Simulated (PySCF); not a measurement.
```xyz
19
charge 0, multiplicity 1
C     2.6422   -0.8058   -0.2488
O     1.3266   -0.8367    0.1048
C     0.5917    0.3080   -0.2776
C    -0.7668    0.5489    0.4289
C    -1.1019    2.0555    0.3910
O    -1.7090   -0.1683   -0.3053
C    -1.8446   -1.4783    0.0108
H     2.7375   -0.6168   -1.3464
H     3.1059   -1.7672   -0.0592
H     3.2067    0.0584    0.1657
H     1.1704    1.2091   -0.0630
H     0.2407    0.2647   -1.3072
H    -0.7012    0.2040    1.4343
H    -0.5153    2.7013    0.9396
H    -1.0448    2.4086   -0.6231
H    -2.2238    2.2155    0.6637
H    -2.0794   -1.5655    1.0518
H    -0.8881   -2.0063   -0.1337
H    -2.6223   -1.8560   -0.6581
```

Geometry: a frame of a GFN2-xTB molecular-dynamics simulation, not a minimum.

Work out the structure from the coordinates.

The molecule is C₅H₁₂O₂. As SMILES it reads `COC[C@@H](C)OC`. It has no ring. Among its groups: ether. Coordination: 5 C tetrahedral; 2 O bent.

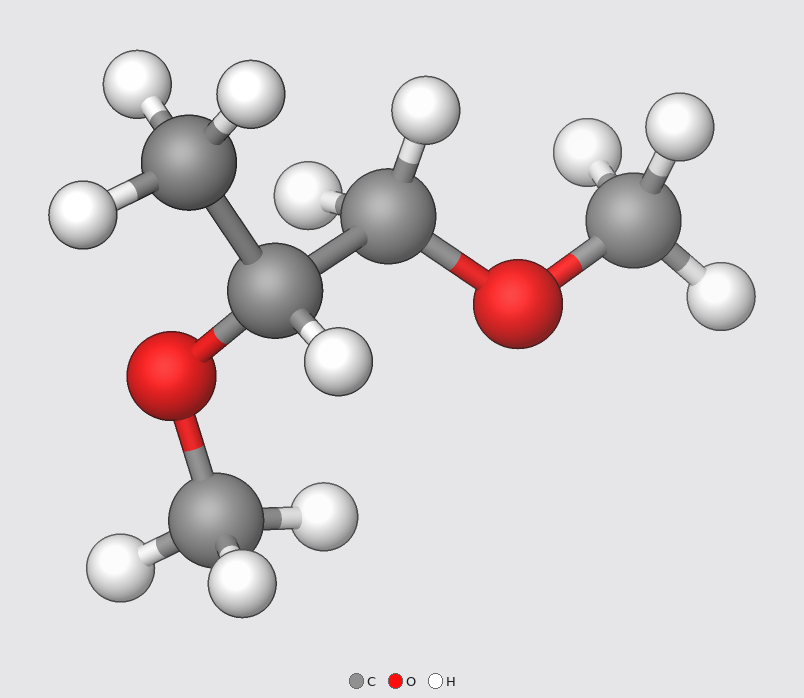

The PBE0/pcSseg-1 NMR shielding run behind this (19 atoms in its input) took 79 s of wall time on one thread (processor not recorded).
